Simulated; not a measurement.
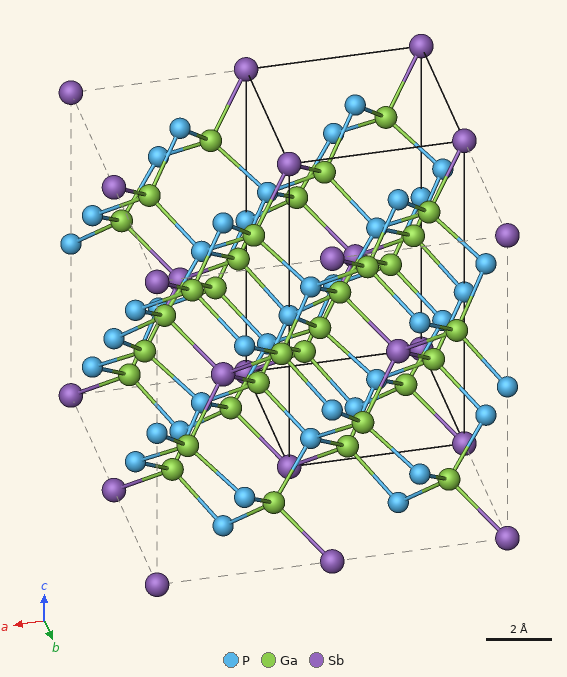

The image is a ball-and-stick drawing of a crystal, viewed from a general direction. Shown are 2×2×1 repeats of the conventional unit cell, one of them outlined in solid lines.

Ga₄SbP₃, space group I-42m (No. 121), a = 5.62 Å, b = 5.62 Å, c = 11.21 Å, α = 90.00°, β = 90.00°, γ = 90.00°.

The calculation used an electronic-structure code, difference of finished runs, DFT, PBE with spin-orbit coupling, plane waves, PAW, with E_cut = 420 eV.

Question: What is the band gap, if any?

Answer: A semiconductor at this level, with a gap of 0.80 eV.

The initial geometry was a structure type filled with these elements by a generator (whether the compound takes this form wasn't checked). Earlier steps of the study may have refined or changed the cell and positions. The program was used for an electronic-structure calculation on it.
